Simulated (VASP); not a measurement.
## Potential calculation of Pb

- system: Pb (Fm-3m, 1 atom in the cell)
- method: Kohn-Sham DFT of a periodic cell, PBE with D4, VASP PAW PBE potentials, recommended, no spin polarisation (VASP 6.6.1)

The structure was built on a prototype by a generator; it need not be a known phase. It belongs to a series of runs on one base structure; here: ladder = pbe-d4.

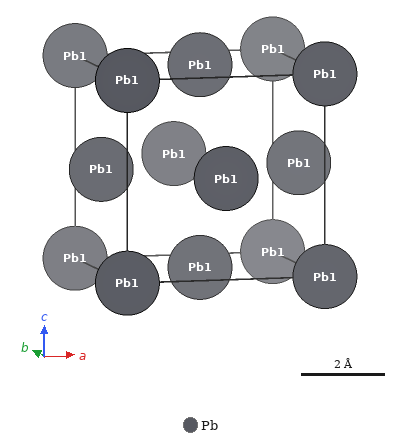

The structure (spheres-only view of the cell 4 times as large as that of the calculation, set on its symmetry axes, seen slightly off an axis; atoms are numbered from 1 in the order of the input).

### INCAR
```
  ALGO = Normal
  EDIFF = 1E-7
  ENCUT = 520
  GGA = PE
  ISIF = 2
  ISMEAR = 1
  IVDW = 13
  LASPH = True
  LCHARG = True
  LREAL = False
  LVHAR = True
  LWAVE = False
  NELM = 100
  PREC = Accurate
  SIGMA = 0.1
```

### KPOINTS
```
k-points
0
Gamma
  14 14 14
```

### POSCAR
```
Pb                                      
1.0
   -0.0000000000      2.4794381526      2.4794381526
    2.4794381526      0.0000000000      2.4794381526
    2.4794381526      2.4794381526      0.0000000000
  Pb            
     1
Direct
     0.0000000000000000    0.0000000000000000    0.0000000000000000
```

Machine: 1 thread of Intel Xeon @ 2.50GHz (Skylake/Cascade Lake), 128 GiB of memory available, shared host.

Command:
```bash
cat potpaw_PBE.64/Pb_d/POTCAR > POTCAR
mpirun -np 1 vasp_std > vasp.out
```

### OSZICAR
```
N       E                     dE             d eps       ncg     rms          rms(c)
DAV:   1     0.103782975090E+03    0.10378E+03   -0.73654E+03  2291   0.146E+03
DAV:   2     0.119032782932E+01   -0.10259E+03   -0.10050E+03  2348   0.330E+02
DAV:   3    -0.345607001603E+01   -0.46464E+01   -0.46023E+01  2715   0.810E+01
DAV:   4    -0.356451490209E+01   -0.10844E+00   -0.10843E+00  2748   0.135E+01
DAV:   5    -0.356896582682E+01   -0.44509E-02   -0.44508E-02  2927   0.245E+00    0.520E-01
DAV:   6    -0.355988469443E+01    0.90811E-02   -0.14853E-02  2802   0.233E+00    0.259E-01
DAV:   7    -0.355771671376E+01    0.21680E-02   -0.64351E-03  2735   0.146E+00    0.877E-02
DAV:   8    -0.355766141950E+01    0.55294E-04   -0.38254E-04  2733   0.372E-01    0.994E-03
DAV:   9    -0.355765816349E+01    0.32560E-05   -0.97731E-06  3090   0.586E-02    0.502E-03
DAV:  10    -0.355765699988E+01    0.11636E-05   -0.98190E-07  2471   0.111E-02    0.350E-04
DAV:  11    -0.355765702828E+01   -0.28405E-07   -0.32248E-08  1468   0.320E-03
   1 F= -.39862458E+01 E0= -.39862303E+01  d E =-.465760E-04
```

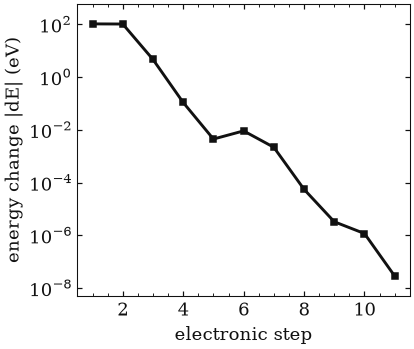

Convergence of the self-consistent field: energy change |dE| against the electronic step. It takes 11 electronic steps. The density is held fixed in the first few steps, and dE rises again when its update begins.

### Parts of OUTCAR
```
EDIFF = 1E-7
   ENCUT = 520
   GGA = PE
   ISIF = 2
   ISMEAR = 1
   IVDW = 13
   LASPH = True
   LREAL = False
   NELM = 100
   PREC = Accurate

 ion  position               nearest neighbor table
   1  0.000  0.000  0.000-

  LATTYP: Found a face centered cubic cell.
 ALAT       =     4.9588763052

  Lattice vectors:

 A1 = (   0.0000000000,   2.4794381526,   2.4794381526)
 A2 = (   2.4794381526,   0.0000000000,   2.4794381526)
 A3 = (   2.4794381526,   2.4794381526,   0.0000000000)

Analysis of symmetry for initial positions (statically):
=====================================================================
 Subroutine PRICEL returns:
 Original cell was already a primitive cell.

 Routine SETGRP: Setting up the symmetry group for a
 face centered cubic supercell.

 Subroutine GETGRP returns: Found 48 space group operations
 (whereof 48 operations were pure point group operations)
 out of a pool of 48 trial point group operations.

The static configuration has the point symmetry O_h .

Analysis of symmetry for dynamics (positions and initial velocities):
=====================================================================
 Subroutine PRICEL returns:
 Original cell was already a primitive cell.

 Routine SETGRP: Setting up the symmetry group for a
 face centered cubic supercell.

 Subroutine GETGRP returns: Found 48 space group operations
 (whereof 48 operations were pure point group operations)
 out of a pool of 48 trial point group operations.

The dynamic configuration has the point symmetry O_h .

 Subroutine INISYM returns: Found 48 space group operations
 (whereof 48 operations are pure point group operations),
 and found     1 'primitive' translations

----------------------------------------------------------------------------------------

                                     Primitive cell

  volume of cell :      30.4853

  direct lattice vectors                    reciprocal lattice vectors
     0.000000000  2.479438153  2.479438153    -0.201658589  0.201658589  0.201658589
     2.479438153  0.000000000  2.479438153     0.201658589 -0.201658589  0.201658589
     2.479438153  2.479438153  0.000000000     0.201658589  0.201658589 -0.201658589

  length of vectors
     3.506455062  3.506455062  3.506455062     0.349282922  0.349282922  0.349282922

  position of ions in fractional coordinates (direct lattice)
     0.000000000  0.000000000  0.000000000

  ion indices of the primitive-cell ions
   primitive index   ion index
                 1           1

----------------------------------------------------------------------------------------

 KPOINTS: k-points

Automatic generation of k-mesh.
 Grid dimensions read from file:
 generate k-points for:   14   14   14

 Generating k-lattice:

  Cartesian coordinates                     Fractional coordinates (reciprocal lattice)
    -0.014404185  0.014404185  0.014404185     0.071428571  0.000000000  0.000000000
     0.014404185 -0.014404185  0.014404185     0.000000000  0.071428571  0.000000000
     0.014404185  0.014404185 -0.014404185     0.000000000  0.000000000  0.071428571

  Length of vectors
     0.024948780  0.024948780  0.024948780

  Shift w.r.t. Gamma in fractional coordinates (k-lattice)
     0.000000000  0.000000000  0.000000000

 Subroutine IBZKPT returns following result:
 ===========================================

 Found    104 irreducible k-points:

 Following reciprocal coordinates:
            Coordinates               Weight
  0.000000  0.000000  0.000000      1.000000
  0.071429  0.000000  0.000000      8.000000
  0.142857  0.000000  0.000000      8.000000
  0.214286  0.000000  0.000000      8.000000
  0.285714  0.000000  0.000000      8.000000
  0.357143  0.000000  0.000000      8.000000
  0.428571  0.000000  0.000000      8.000000
  0.500000  0.000000  0.000000      4.000000
  0.071429  0.071429  0.000000      6.000000
  0.142857  0.071429  0.000000     24.000000
  0.214286  0.071429  0.000000     24.000000
  0.285714  0.071429  0.000000     24.000000
  0.357143  0.071429  0.000000     24.000000
  0.428571  0.071429  0.000000     24.000000
  0.500000  0.071429  0.000000     24.000000
 -0.428571  0.071429  0.000000     24.000000
 -0.357143  0.071429  0.000000     24.000000
 -0.285714  0.071429  0.000000     24.000000
 -0.214286  0.071429  0.000000     24.000000
 -0.142857  0.071429  0.000000     24.000000
 -0.071429  0.071429  0.000000     12.000000
  0.142857  0.142857  0.000000      6.000000
  0.214286  0.142857  0.000000     24.000000
  0.285714  0.142857  0.000000     24.000000
 [... further k-points ...]
   k-points           NKPTS =    104   k-points in BZ     NKDIM =    104   number of bands    NBANDS=     11
   number of dos      NEDOS =    301   number of ions     NIONS =      1
   total plane-waves  NPLWV =  21952
   dimension x,y,z NGX =    28 NGY =   28 NGZ =   28
   dimension x,y,z NGXF=    56 NGYF=   56 NGZF=   56
   ions per type =               1
   NGX,Y,Z   is equivalent  to a cutoff of  13.28, 13.28, 13.28 a.u.
   NGXF,Y,Z  is equivalent  to a cutoff of  26.55, 26.55, 26.55 a.u.
 SYSTEM =  unknown system
   PREC   = accura    normal or accurate (medium, high low for compatibility)
   ISTART =      0    job   : 0-new  1-cont  2-samecut
   ICHARG =      2    charge: 1-file 2-atom 10-const
   ISPIN  =      1    spin polarized calculation?
   LNONCOLLINEAR =      F non collinear calculations
   LSORBIT =      F    spin-orbit coupling
   LASPH  =      T    aspherical Exc in radial PAW
   ENCUT  =  520.0 eV  38.22 Ry    6.18 a.u.   6.52  6.52  6.52*2*pi/ulx,y,z
   NELM   =    100;   NELMIN=  2; NELMDL= -5     # of ELM steps
   EDIFF  = 0.1E-06   stopping-criterion for ELM
   LREAL  =      F    real-space projection
   EDIFFG = 0.1E-05   stopping-criterion for IOM
   NSW    =      0    number of steps for IOM
   IBRION =     -1    ionic relax: 0-MD 1-quasi-New 2-CG
   NFREE  =      0    steps in history (QN), initial steepest desc. (CG)
   ISIF   =      2    stress and relaxation
   ISYM   =      2    0-nonsym 1-usesym 2-fastsym
   POTIM  = 0.5000    time-step for ionic-motion
   TEBEG  =    0.0;   TEEND  =   0.0 temperature during run
   PSTRESS=    0.0 pullay stress
   NELECT =      14.0000    total number of electrons
   NUPDOWN=      -1.0000    fix difference up-down
   EMIN   =  10.00;   EMAX   =-10.00  energy-range for DOS
   EFERMI =   0.00;   METHOD = LEGACY
   ISMEAR =     1;   SIGMA  =   0.10  broadening in eV -4-tet -1-fermi 0-gaus
   EFERMI_NEDOS =   21; number of points for ismear=-14 and -15
   IALGO  =     38    algorithm
   IMIX   =      4    mixing-type and parameters
     AMIX     =   0.40;   BMIX     =  1.00
     AMIX_MAG =   1.60;   BMIX_MAG =  1.00
  volume/ion in A,a.u.               =      30.49       205.72
  Fermi-wavevector in a.u.,A,eV,Ry     =   1.263051  2.386820 21.705346  1.595298
  Thomas-Fermi vector in A             =   2.396428
   LORBIT       =      0    0 simple, 1 ext, 2 COOP (PROOUT), +10 PAW based schemes
   GGA     = PE    functional components
   LHFCALC =     F    Hartree Fock is set to
   AEXX    =    0.0000 exact exchange contribution
   IVDW    =    13    specifies the selected vdW correction
   VDW_S6         =  1.00000000  s6, scaling of the dipole-dipole dispersion
   VDW_S8         =  0.95948085  s8, scaling of the dipole-quadrupole dispersion
   VDW_A1         =  0.38574991  a1, scaling of the critical radii
   VDW_A2         =  4.80688534  a2, offset of the critical radii
   VDW_S9         =  1.00000000  s9, scaling of the three-body dispersion
   VDW_RADIUS     = 31.75063494  two-body interaction cutoff (in Angstroms)
   VDW_CNRADIUS   = 15.87531747  CN, coordination number cutoff (in Angstroms)
   LEPSILON=     F    determine dielectric tensor
   LRPA    =     F    only Hartree local field effects (RPA)
 non-spin polarized calculation
 Methfessel and Paxton  Order N= 1 SIGMA  =   0.10
  energy-cutoff  :      520.00
  volume of cell :       30.49
 maximum number of plane-waves:       869
 NGX is ok and might be reduce to    28
   NGX = 13   NGY = 13   NGZ = 13

 number of electron      14.0000000 magnetization

 Free energy of the ion-electron system (eV)
  ---------------------------------------------------
  ext. energy  EPLUGINS =         0.00000000
  ---------------------------------------------------
  free energy    TOTEN  =        -3.55765703 eV

  energy without entropy =       -3.55761045  energy(sigma->0) =       -3.55764150

 E-fermi :   7.2633     XC(G=0): -10.1593     alpha+bet :-12.1844

 val. band max:        7.2595799594   @ k =   0.3571   0.2143   0.0000
 cond. band min:       7.2658194425   @ k =  -0.2857   0.2857   0.0714
 fundamental gap:      0.0062394831
 Fermi energy:         7.2633255271

 k-point     1 :       0.0000    0.0000    0.0000
  band No.  band energies     occupation
      1      -9.8463      2.00000
      2      -9.8463      2.00000
      3      -9.8463      2.00000
      4      -9.7086      2.00000
      5      -9.7086      2.00000
      6      -4.4960      2.00000
      7      14.5981      0.00000
      8      14.5981      0.00000
      9      14.5981      0.00000
     10      16.9819      0.00000
     11      18.4932      0.00000

 k-point     2 :       0.0714    0.0000    0.0000
  band No.  band energies     occupation
      1      -9.8464      2.00000
      2      -9.8390      2.00000
      3      -9.8390      2.00000
      4      -9.7090      2.00000
      5      -9.7090      2.00000
      6      -4.3983      2.00000
      7      13.4089      0.00000
      8      14.4749      0.00000
      9      14.4749      0.00000
     10      16.7482      0.00000
     11      19.0286      0.00000

 k-point     3 :       0.1429    0.0000    0.0000
  band No.  band energies     occupation
      1      -9.8475      2.00000
      2      -9.8224      2.00000
      3      -9.8224      2.00000
      4      -9.7064      2.00000
      5      -9.7064      2.00000
      6      -4.1050      2.00000
      7      11.2502      0.00000
      8      14.1620      0.00000
      9      14.1620      0.00000
     10      16.4579      0.00000
     11      19.8527      0.00000

 k-point     4 :       0.2143    0.0000    0.0000
  band No.  band energies     occupation
      1      -9.8511      2.00000
      2      -9.8113      2.00000
      3      -9.8113      2.00000
      4      -9.6893      2.00000
      5      -9.6893      2.00000
      6      -3.6180      2.00000
      7       9.0311     -0.00000
      8      13.7668      0.00000
      9      13.7668      0.00000
     10      16.2453      0.00000
     11      19.1632      0.00000

 k-point     5 :       0.2857    0.0000    0.0000
  band No.  band energies     occupation
      1      -9.8575      2.00000
      2      -9.8141      2.00000
      3      -9.8141      2.00000
      4      -9.6546      2.00000
      5      -9.6546      2.00000
      6      -2.9489      2.00000
      7       6.9527      2.00010
      8      13.3779      0.00000
      9      13.3779      0.00000
     10      16.1388      0.00000
     11      18.2648      0.00000

 [... the levels of 18 k-points are left out ...]

 k-point    24 :       0.2857    0.1429    0.0000
  band No.  band energies     occupation
      1      -9.8864      2.00000
      2      -9.7892      2.00000
      3      -9.7616      2.00000
      4      -9.7203      2.00000
      5      -9.6403      2.00000
      6      -3.0720      2.00000
      7       8.4546     -0.00000
      8      11.9287      0.00000
      9      12.1685      0.00000
     10      15.6413      0.00000
     11      17.2310      0.00000

 [... further k-points ...]

------------------------ aborting loop because EDIFF is reached ----------------------------------------

  DFT-D4 for vdW energy calculation

  Edisp (eV):   -0.42859

  FORCE on cell =-STRESS in cart. coord.  units (eV):
  Direction    XX          YY          ZZ          XY          YZ          ZX
  --------------------------------------------------------------------------------------
  -------------------------------------------------------------------------------------
  Total      -0.00963    -0.00963    -0.00963     0.00000     0.00000    -0.00000
  in kB      -0.50629    -0.50629    -0.50629     0.00000     0.00000    -0.00000
  external pressure =       -0.51 kB  Pullay stress =        0.00 kB

 VOLUME and BASIS-vectors are now :
 -----------------------------------------------------------------------------
  energy-cutoff  :      520.00
  volume of cell :       30.49
      direct lattice vectors                 reciprocal lattice vectors
     0.000000000  2.479438153  2.479438153    -0.201658589  0.201658589  0.201658589
     2.479438153  0.000000000  2.479438153     0.201658589 -0.201658589  0.201658589
     2.479438153  2.479438153  0.000000000     0.201658589  0.201658589 -0.201658589

 POSITION                                       TOTAL-FORCE (eV/Angst)
 -----------------------------------------------------------------------------------
      0.00000      0.00000      0.00000         0.000000      0.000000      0.000000
 -----------------------------------------------------------------------------------
    total drift:                               -0.000000     -0.000000     -0.000000

  FREE ENERGIE OF THE ION-ELECTRON SYSTEM (eV)
  ---------------------------------------------------
  free  energy   TOTEN  =        -3.9862458116 eV

  energy  without entropy=       -3.9861992356  energy(sigma->0) =       -3.98623029
```

### CONTCAR
```
Pb
   1.00000000000000
     0.0000000000000000    2.4794381525999998    2.4794381525999998
     2.4794381525999998    0.0000000000000000    2.4794381525999998
     2.4794381525999998    2.4794381525999998    0.0000000000000000
  Pb
     1
Direct
     0.0000000000000000    0.0000000000000000    0.0000000000000000

  0.00000000E+00  0.00000000E+00  0.00000000E+00
```

### Summary

- outcome: converged
- space group (tolerance 0.01 Å): Fm-3m (225)
- electrons treated: 14
- free energy: −3.9862 eV
- dispersion energy: −0.4286 eV
- Fermi energy of the self-consistent step: 7.263 eV
- gap on the k-point mesh: none (metallic)
- pressure: −0.05 GPa
- largest force (length of the vector): under 0.001 eV/Å
- wall time: 47 s
- peak memory: 0.18 GiB

### Notes

Spin–orbit coupling is left out, which matters for Pb.
